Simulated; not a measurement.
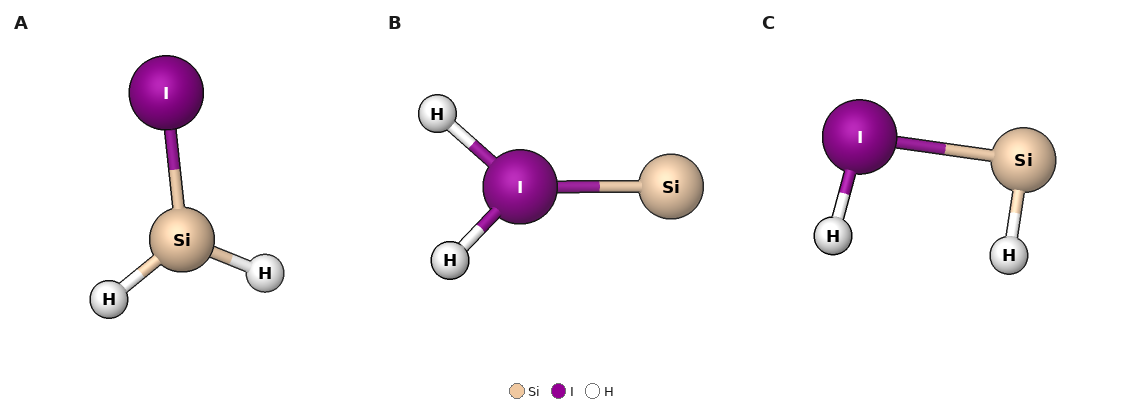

3 stationary structures of one formula. Charge +1, singlet. Geometries: PBE0-D4/def2-TZVP. Electronic energies: RHF-CCSD(T) (frozen core)/def2-TZVPP, without zero-point energy. No frequency run is at hand to confirm each as a minimum.

### Rank them by energy, lowest first.

A is lowest; C lies 129.7 kJ/mol above it, B lies 496.7 kJ/mol above it.

Time and hardware: 3 timed runs behind this (CCSD(T)/def2-TZVPP; inputs of 4 atoms) took 3.3 to 8.5 s of wall time each, on 2 threads of Arm Neoverse V1. The hosts were shared, and the program was a development build.
